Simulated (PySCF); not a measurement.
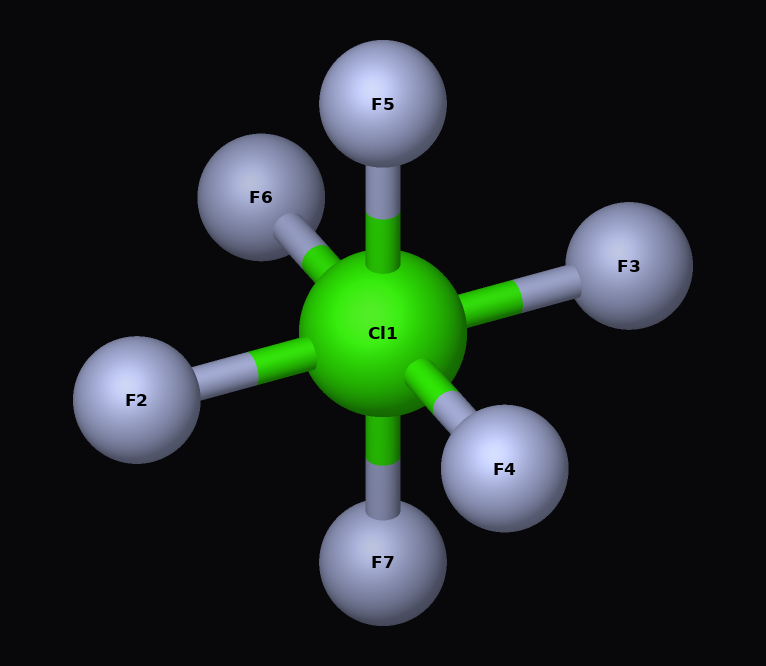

Numbered structure. State: charge +1, singlet. The geometry was computed by an optimisation with PBE0/def2-SVP.

Give these bond angles: F2–Cl1–F3.

| angle | degrees |
| --- | --- |
| F2–Cl1–F3 | 180.0 |

Cost: the run behind this (7 atoms in its input) took 20 s on 4 threads (processor not recorded).
